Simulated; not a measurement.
# Simulated STM of 1T-VSeTe, 2 layers, AA, part 2 of 3

Aim: Tersoff-Hamann images and vacuum spectra of 1T-VSeTe, 2 layers, AA.

Plane-wave DFT, LDA, built-in PAW (the session's first sound run).

So far. Step 2 (Relaxing the slab): The lattice constant a goes from 3.465 to 3.378 Å.

**3. Band densities for the images**

This step: plane-wave DFT, LDA, built-in PAW; Tersoff-Hamann images.

In the Tersoff-Hamann model the current follows the density of the states between the Fermi level and the bias, at the tip's place. That density is a faint tail, so the mesh is dense, empty bands are added and converged tightly, and narrow windows give the spectrum.

The cell differs from the one that the last finished run ended in (c 51.764 → 26.456 Å).

input.yaml reads:

```yaml
crystal:
  lattice:
    - [3.3783085069, 0.0, 0.0]
    - [-1.6891542535, 2.9257009888, 0.0]
    - [0.0, 0.0, 26.4556727428]
  atoms:
    - { symbol: Te, position: [0.6666666667, 0.3333333333, 0.3212921509] }
    - { symbol: V, position: [0.0, 0.0, 0.3893843518], spin: -0.08 }
    - { symbol: Se, position: [0.3333333333, 0.6666666667, 0.4439671746] }
    - { symbol: Te, position: [0.6666666667, 0.3333333333, 0.5555759592], spin: -0.01 }
    - { symbol: V, position: [0.0, 0.0, 0.6231204306], spin: 0.37 }
    - { symbol: Se, position: [0.3333333333, 0.6666666667, 0.6787078491] }
magnetization:
  spin_polarized: true
kpoints:
  mp_grid: { grid: [24, 24, 1] }
hamiltonian:
  xc: lda
scf:
  occupations: { method: fermi_dirac, width: 0.05 }
  convergence: { dr2_threshold: 1.0e-09 }
  n_extra_bands: 13
efield:
  axis: 3
  dipole_correction: true
  ramp_position: 0.97
  ramp_width: 0.06
output:
  band_densities:
    - { e_range: [-1.0, 0] }
    - { e_range: [-1.5, 0] }
    - { e_range: [-2.5, 0] }
    - { e_range: [0, 1.0] }
    - { e_range: [0, 1.5] }
    - { e_range: [0, 2.5] }
    - { e_range: [-3.0, -2.8] }
    - { e_range: [-2.8, -2.6] }
    - { e_range: [-2.6, -2.4] }
    - { e_range: [-2.4, -2.2] }
    - { e_range: [-2.2, -2.0] }
    - { e_range: [-2.0, -1.8] }
    - { e_range: [-1.8, -1.6] }
    - { e_range: [-1.6, -1.4] }
    - { e_range: [-1.4, -1.2] }
    - { e_range: [-1.2, -1.0] }
    - { e_range: [-1.0, -0.8] }
    - { e_range: [-0.8, -0.6] }
    - { e_range: [-0.6, -0.4] }
    - { e_range: [-0.4, -0.2] }
    - { e_range: [-0.2, 0.0] }
    - { e_range: [0.0, 0.2] }
    - { e_range: [0.2, 0.4] }
    - { e_range: [0.4, 0.6] }
    - { e_range: [0.6, 0.8] }
    - { e_range: [0.8, 1.0] }
    - { e_range: [1.0, 1.2] }
    - { e_range: [1.2, 1.4] }
    - { e_range: [1.4, 1.6] }
    - { e_range: [1.6, 1.8] }
    - { e_range: [1.8, 2.0] }
    - { e_range: [2.0, 2.2] }
    - { e_range: [2.2, 2.4] }
    - { e_range: [2.4, 2.6] }
    - { e_range: [2.6, 2.8] }
    - { e_range: [2.8, 3.0] }
  band_residual_tolerance: 0.0001
  dos: { projected: true, e_range: [-5, 4] }
  write_potential: true
  write_density: true
  volumetric_format: npy
```

The run is started by

```console
$ dft run input.yaml --threads 4 --pin off --max-ram 6144MiB --backend cpu --events-out ev --progress --plain --runs-dir out
```

Numbers of over 12 decimals in the logs are rounded to 6 here.

Log:

```text
[...]
Crystal: 6 atoms, lattice volume = 261.486 Å³
Basis set: ecut = 420 eV, 5165 PW (Γ)
Bands: 58, of which v1, the nominal top of the filled ones, is band 45 counted from 1 (44 counted from 0)
Symmetry: 6 space group operations
k-points: 61 of 576 (time reversal used)
[...]
Starting moments: Σ|m| = 0.46 μB on 3 of 6 sites
[...]
SCF iter   1: F=—  HF=-30145.551060 eV  |F-HF|=—  |Δ(HF+E_count)|=         —  Δρ=1.65e-2 (↑1.65e-2 ↓1.39e-2)  dr2=4.48e0  dr2_m=4.06e-2  M=0.090 μB ∫|m|=0.182 μB  β_m=0.44  ethr=3.10e-3  p=-0.000 e·Å  D=-1.04e-7 V/Å  ΔV_dip=0.00 eV  dr2_dipole=5.97e-1  V_vac-E_F(+/−)=6.20/6.20 eV  ⟨swp⟩=9.9  Hψ=32371  notcnv=0  defer=72
[...]
efield: sawtooth ramp at fractional position 0.9700 (set: `efield.ramp_position`, or a place that a band, a saddle search or an elastic batch's reference lends), width 0.0600; the density the first Hamiltonian is built on has a dipole p = -0.000 e·Å; the dipole correction subtracts the counter field D = -1.04e-7 V/Å, which shifts the + side's vacuum level by +0.00 eV against the − side's; the planar-averaged density in the ramp window peaks in size at 1.4e-5 e/Å³
[...]
SCF iter   2: F=—  HF=-30144.763224 eV  |F-HF|=—  |Δ(HF+E_count)|=   7.88e-1  Δρ=1.02e-2 (↑1.02e-2 ↓8.53e-3)  dr2=1.34e0  dr2_m=1.85e-2  M=0.074 μB ∫|m|=0.140 μB  β_m=0.43  ethr=3.10e-3  p=-0.018 e·Å  D=-1.23e-2 V/Å  ΔV_dip=0.33 eV  dr2_dipole=2.17e-1  V_vac-E_F(+/−)=5.84/5.51 eV  ⟨swp⟩=2.3  Hψ=10322  notcnv=0  defer=488
density mixer auto → msr1: a metal under ldos (density of states about μ 1.20 of a free-electron gas's, 60 screened modes)
SCF iter   3: F=—  HF=-30144.729895 eV  |F-HF|=—  |Δ(HF+E_count)|=   3.33e-2  Δρ=3.66e-3 (↑3.66e-3 ↓3.36e-3)  dr2=1.55e-1  dr2_m=1.36e-3  M=0.073 μB ∫|m|=0.112 μB  β_m=0.54  ethr=1.49e-3  p=-0.033 e·Å  D=-2.30e-2 V/Å  ΔV_dip=0.61 eV  dr2_dipole=2.28e-2  V_vac-E_F(+/−)=5.44/4.83 eV  ⟨swp⟩=2.8  Hψ=9893  notcnv=0  defer=488
[...]
SCF iter  32: F=-30144.767536 eV  HF=-30144.767536 eV  |F-HF|=3.64e-11  |Δ(HF+E_count)|=   4.54e-9  Δρ=1.75e-8 (↑1.75e-8 ↓1.75e-8)  dr2=2.19e-11  dr2_m=1.21e-14  M=0.362 μB ∫|m|=0.506 μB  ethr=1.00e-12  p=-0.033 e·Å  D=-2.26e-2 V/Å  ΔV_dip=0.60 eV  dr2_dipole=6.65e-12  V_vac-E_F(+/−)=5.29/4.69 eV  ⟨swp⟩=3.4  Hψ=17374  notcnv=0
SCF 1 converged in 32 iterations: F = -30144.767536 eV  dr2 = 2.19e-11
[...]
at 1 of the mixer's solves, the last at iteration 6, it left a direction of its history that read negative out of its fit and stepped the other way along it
[...]
NSCF: frozen V_eff on 57 k-points
efield: sawtooth ramp at fractional position 0.9700 (kept from the solve that this one continues, or follows in the run), width 0.0600; the density the first Hamiltonian is built on has a dipole p = -0.033 e·Å; the dipole correction subtracts the counter field D = -2.26e-2 V/Å, which shifts the + side's vacuum level by +0.60 eV against the − side's; the planar-averaged density in the ramp window peaks in size at 1.4e-5 e/Å³
SCF converged after 32 iterations
Magnetization: 0.3617 μB (45.1808 up, 44.8192 down)
Absolute magnetization: 0.5073 μB (∫|ρ↑−ρ↓|, with the PAW one-centre terms)
[...]
Per-site moments (μB) at R_I (Å): [(0.00152828, 1.095221), (-0.032583, 1.001070), (-0.000414256, 1.001070), (-0.013938, 1.091174), (0.341015, 1.007632), (0.00173034, 1.007632)]
Free energy (F): -30144.767536 eV
[...]
Internal energy: -30144.722514 eV  (E = F + TS)
E sigma→0 (E₀):  -30144.745025 eV
Entropy (-TS):   -0.045021 eV (-7.504 meV/atom)
Fermi energy:    3.149058 eV
Dipole field:    D = -0.022641 V/Å  (p = -0.032717 e·Å, saw-weighted, corrected)
Work function:   Φ+ = 5.2857 eV   Φ− = 4.6867 eV
Levels:          The Fermi level and band energies are counted from a zero that moves with the ramp; work functions are not
[...]
--- Band table (eV; the first three rows and the last of 122) ---
  k-point 0 ↑: bands = [... 41 lower, 2.9149, 3.0477, 3.0477, 3.0551, 3.7076, 4.5734, 4.5734, 4.7303, ... 9 higher]
  k-point 1 ↑: bands = [... 41 lower, 2.8806, 2.9883, 3.0097, 3.0479, 3.6272, 4.5549, 4.5856, 4.6457, ... 9 higher]
  k-point 2 ↑: bands = [... 41 lower, 2.7667, 2.7880, 2.9095, 3.0302, 3.4589, 4.3974, 4.5757, 4.6082, ... 9 higher]
  k-point 60 ↓: bands = [... 41 lower, 0.5659, 0.6708, 0.7322, 3.6684, 3.8387, 3.8727, 4.0609, 4.0621, ... 9 higher]
--- Band densities, each state counted as filled ---
  window                                       electrons  max residual (eV)  cut levels
  e_range: [-1, 0]                   1.914931 + 1.628472             2.3e-6           0
  e_range: [-1.5, 0]                 2.800347 + 2.409722             2.5e-6           0
  e_range: [-2.5, 0]                 5.770833 + 5.487847             3.6e-6           0
  e_range: [0, 1]                    3.043403 + 2.569444             4.8e-5           0
  e_range: [0, 1.5]                  4.651042 + 4.989583             4.8e-5           0
  e_range: [0, 2.5]                  6.310764 + 6.555556             4.5e-5           0
  e_range: [-3, -2.8]                0.515625 + 0.421875             3.6e-6           0
  e_range: [-2.8, -2.6]              0.638889 + 0.562500             3.6e-6           0
  e_range: [-2.6, -2.4]              0.835069 + 0.750000             3.7e-6           0
  e_range: [-2.4, -2.2]              0.861111 + 0.883681             3.6e-6           0
  e_range: [-2.2, -2]                0.625000 + 0.795139             3.4e-6           0
  e_range: [-2, -1.8]                0.630208 + 0.630208             2.6e-6           0
  e_range: [-1.8, -1.6]              0.291667 + 0.281250             2.3e-6           0
  e_range: [-1.6, -1.4]              0.314236 + 0.324653             2.3e-6           0
  e_range: [-1.4, -1.2]              0.312500 + 0.322917             2.5e-6           0
  e_range: [-1.2, -1]                0.375000 + 0.281250             2.1e-6           0
  e_range: [-1, -0.8]                0.218750 + 0.260417             2.0e-6           0
  e_range: [-0.8, -0.6]              0.286458 + 0.270833             2.1e-6           0
  e_range: [-0.6, -0.4]              0.286458 + 0.270833             2.0e-6           0
  e_range: [-0.4, -0.2]              0.472222 + 0.375000             2.1e-6           0
  e_range: [-0.2, 0]                 0.651042 + 0.451389             2.3e-6           0
  e_range: [0, 0.2]                  0.406250 + 0.619792             7.0e-6           0
  e_range: [0.2, 0.4]                0.281250 + 0.395833             7.5e-6           0
  e_range: [0.4, 0.6]                0.282986 + 0.149306             8.5e-6           0
  e_range: [0.6, 0.8]                0.751736 + 0.513889             4.8e-5           0
  e_range: [0.8, 1]                  1.321181 + 0.890625             4.8e-5           0
  e_range: [1, 1.2]                  1.010417 + 1.161458             4.5e-5           0
  e_range: [1.2, 1.4]                0.333333 + 0.953125             4.4e-5           0
  e_range: [1.4, 1.6]                0.371528 + 0.434028             1.9e-5           0
  e_range: [1.6, 1.8]                0.145833 + 0.104167             3.9e-5           0
  e_range: [1.8, 2]                  0.347222 + 0.333333             4.2e-5           0
  e_range: [2, 2.2]                  0.489583 + 0.482639             3.9e-5           0
  e_range: [2.2, 2.4]                0.340278 + 0.385417             4.1e-5           0
  e_range: [2.4, 2.6]                0.484375 + 0.418403             1.6e-5           0
  e_range: [2.6, 2.8]                0.500000 + 0.500000             2.4e-6           0
  e_range: [2.8, 3]                  0.526042 + 0.578125             2.0e-6           0
```

The job ended after 2.9 min (4 threads of Arm Neoverse V2, shared host; peak memory 2 GiB).

The column dr2 measures how far the density is from self-consistency, as an energy; F and HF (Harris–Foulkes) agree once it is small.

This step gave:

| Quantity | Value |
| --- | --- |
| energy at zero smearing | -30144.7450 eV |
| total moment | 0.3617 μB |
| site moments | 0.001528, -0.03258, -4.14e-4, -0.01394, 0.3410, 0.001730 μB |
| work function, upper face | 5.286 eV |
| work function, lower face | 4.687 eV |
| dipole along the normal | -0.03272 e·Å |
| decay constant at -1 V | 1.246 Å⁻¹ |
| decay constant at -1.5 V | 1.276 Å⁻¹ |
| decay constant at -2.5 V | 1.328 Å⁻¹ |
| decay constant at +1 V | 1.204 Å⁻¹ |
| decay constant at +1.5 V | 1.131 Å⁻¹ |
| decay constant at +2.5 V | 1.090 Å⁻¹ |
| step between the vacuum levels | 0.5990 eV |

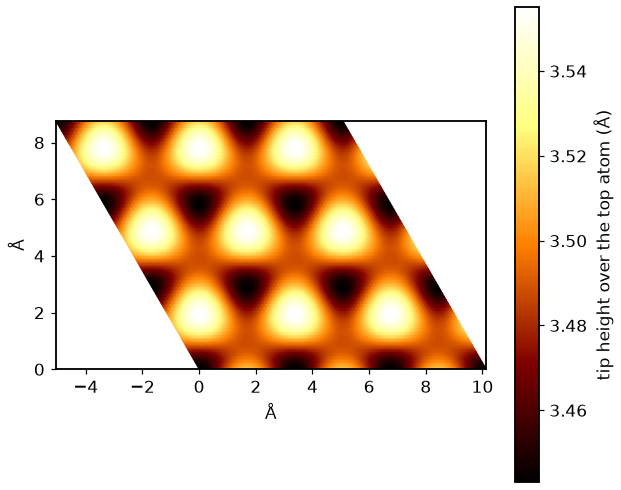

Tip height over the top atom over a1 and a2. Constant current at the density 7.538e-05 e/Å^3, sample bias +1.5 V, tip polarisation 0.4 along the up spin. The cell is repeated, with its origin at the lower left corner.

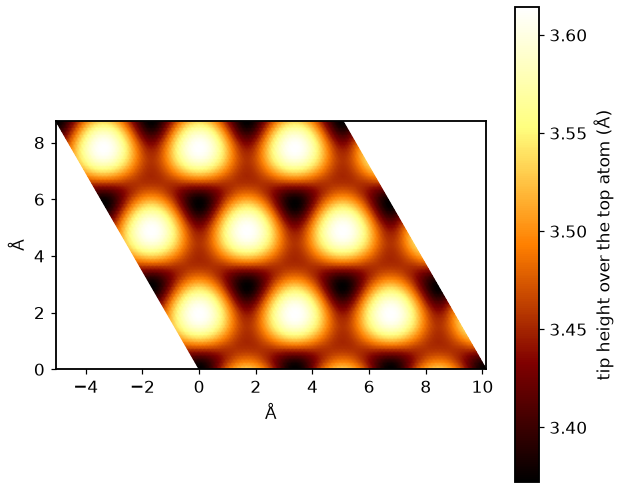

Tip height over the top atom over a1 and a2. Constant current at the density 3.359e-05 e/Å^3, sample bias -1.5 V. The cell is repeated, with its origin at the lower left corner.

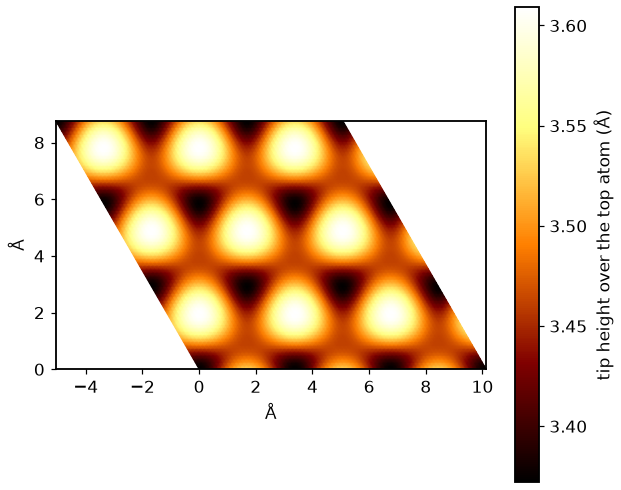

Tip height over the top atom over a1 and a2. Constant current at the density 2.766e-05 e/Å^3, sample bias -1 V, tip polarisation 0.4 along the up spin. The cell is repeated, with its origin at the lower left corner.

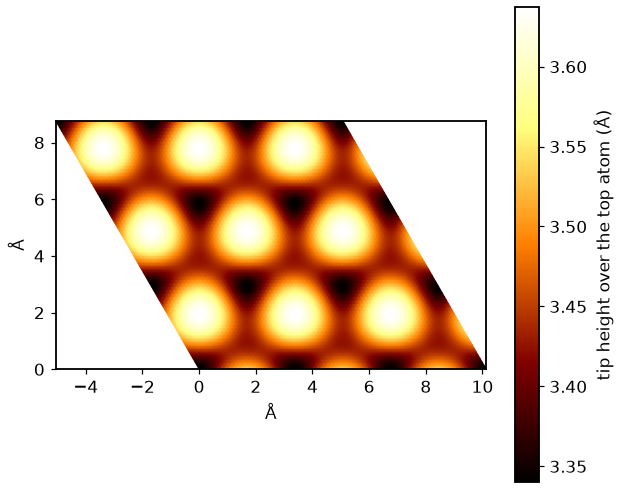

Tip height over the top atom over a1 and a2. Constant current at the density 4.411e-05 e/Å^3, sample bias -2.5 V. The cell is repeated, with its origin at the lower left corner.

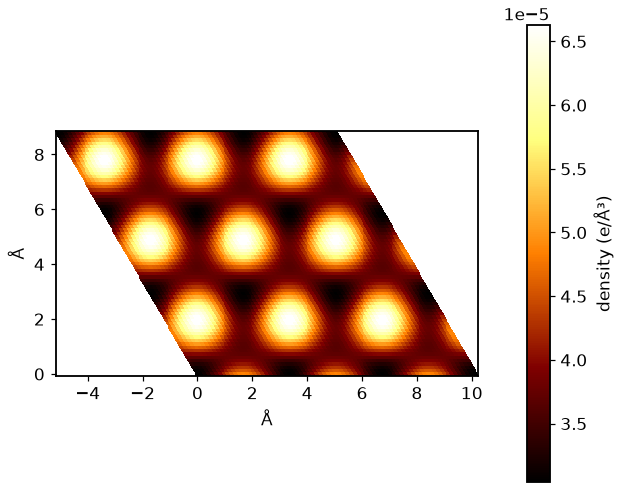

Density over a1 and a2. Constant height 3.5 Å over the top atom, sample bias -2.5 V. The cell is repeated, with its origin at the lower left corner.

Table of local density of states 4 A over the top atom by energy, zero at the Fermi level; values in e/(Å³ eV):

```csv
energy (eV),mean over the cell,over Se (atom 6),over V (atom 5)
-2.90,9.3e-7,1.5e-6,7.7e-7
-2.30,1.4e-6,2.7e-6,7.7e-7
-1.70,1.8e-6,2.9e-6,1.1e-6
-0.90,1.1e-6,1.7e-6,5.8e-7
-0.30,6.3e-6,8.1e-6,4.7e-6
-0.10,2.2e-5,2.6e-5,2.0e-5
0.30,2.9e-6,3.9e-6,2.0e-6
0.90,1.7e-5,1.9e-5,1.5e-5
1.70,4.3e-6,3.9e-6,3.3e-6
2.30,3.3e-5,3.4e-5,3.2e-5
2.90,4.5e-5,4.7e-5,4.6e-5
```

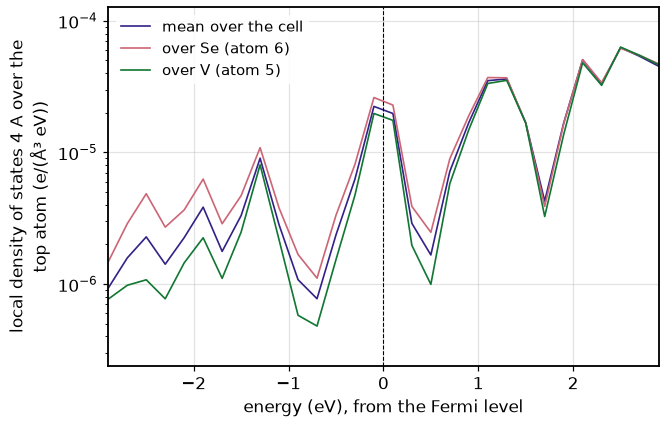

Local density of states 4 A over the top atom against energy.

Table of spin polarisation of the vacuum states at 4 A by energy, zero at the Fermi level:

```csv
energy (eV),mean over the cell,over Se (atom 6),over V (atom 5)
-2.90,-0.0539,-0.0141,-0.0740
-2.30,-0.0564,-0.0827,-0.0418
-1.70,0.00385,-0.0145,0.0433
-0.90,-0.160,-0.140,-0.244
-0.30,0.567,0.513,0.678
-0.10,0.611,0.590,0.636
0.30,-0.789,-0.752,-0.900
0.90,0.302,0.246,0.363
1.70,0.759,0.752,0.690
2.30,-0.0404,-0.0414,-0.0166
2.90,-0.0462,-0.0234,-0.0323
```

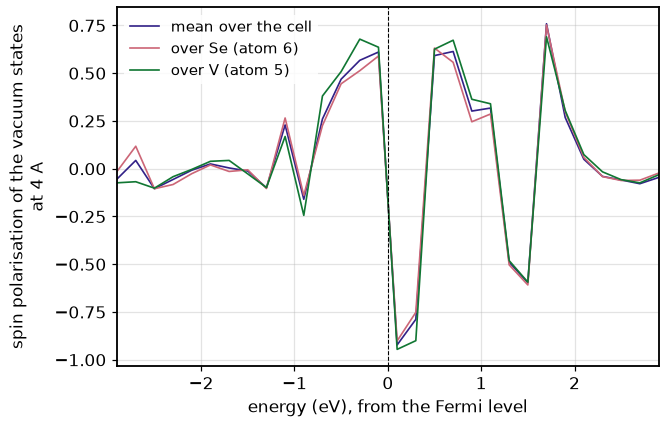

Spin polarisation of the vacuum states at 4 A, plotted against energy.

States from 0 to 1.5 eV. Table of planar mean of the window's density by height over the top atom:

```csv
height over the top atom (Å),planar mean of the window's density (e/Å³)
1.50,0.00572
1.75,0.00350
2.00,0.00211
2.25,0.00125
2.50,7.3e-4
2.75,4.3e-4
3.00,2.5e-4
3.25,1.4e-4
3.50,8.1e-5
3.75,4.6e-5
4.00,2.6e-5
4.25,1.5e-5
4.50,8.4e-6
4.75,4.8e-6
5.00,2.7e-6
5.25,1.5e-6
5.50,8.6e-7
5.75,4.9e-7
6.00,2.8e-7
6.25,1.6e-7
6.50,9.1e-8
6.75,5.2e-8
```

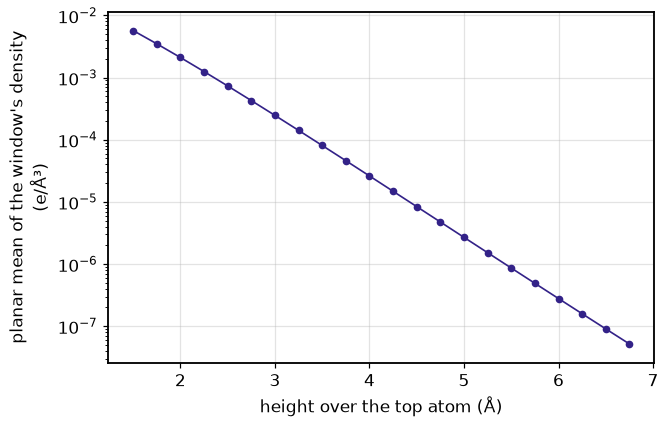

Planar mean of the window's density, plotted against height over the top atom.

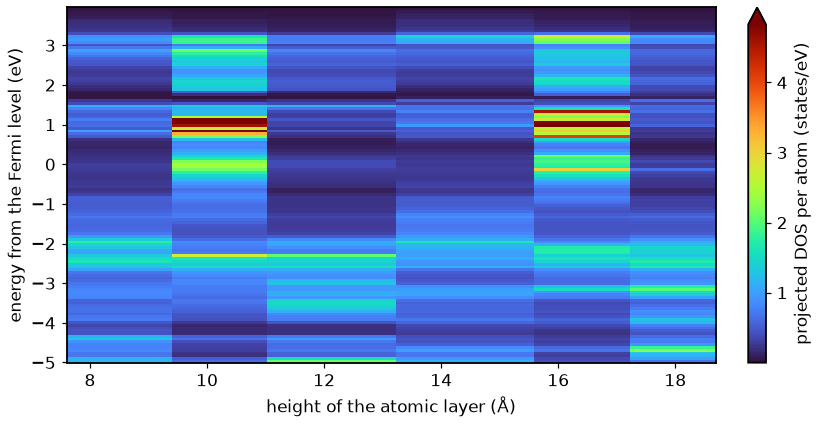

Projected DOS per atom over height of the atomic layer and energy from the Fermi level. Layers: Te V Se Te V Se from below.

Site moment by atom:

```csv
atom,site moment (μB)
Te1,0.002
V2,-0.033
Se3,0.000
Te4,-0.014
V5,0.341
Se6,0.002
```

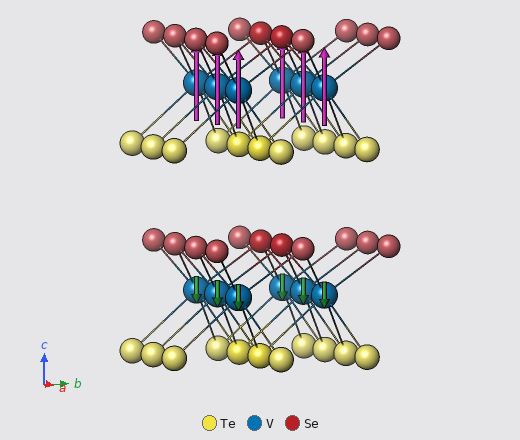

Site moment as arrows, the longest 0.341 μB. Up and down stand for the sign. Arrows give size and sign along the axis of quantisation, drawn up and down the page. Each arrow also spans its atom, so small moments look longer than they are. The two directions have two colours. 2×1×1 cells are drawn. Some periodic images of atoms are drawn too.

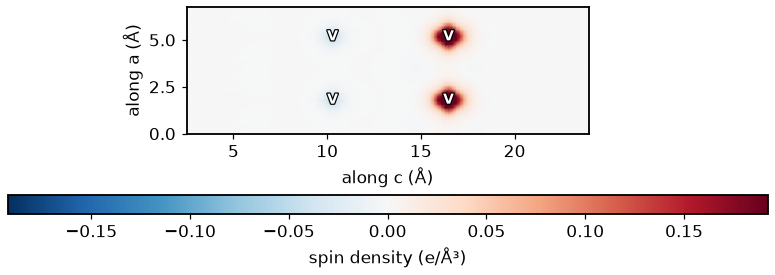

Spin density in the ca plane at fractional y = 0.000, with atoms of V within 0.2 Å of it. The map starts off the cell's origin, so that atoms lie inside it. The far vacuum is left out of the map.

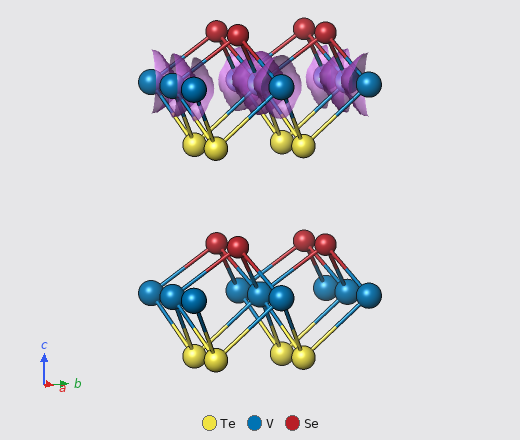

Surface of spin density = 0.05 e/Å³, which holds about 50 % of the integral of its size. 2×2×1 cells are drawn.

[end of part 2 of 3]

[Logs are printed without paths, hosts, clocks, repeated set-up lines and the standing remarks that a program may print on its own settings, such as how far it seeks lower states.]

[Hosts, paths, dates, database ids (printed as entryN), source tags and the programs' standing remarks are cut or masked in the printed files.]
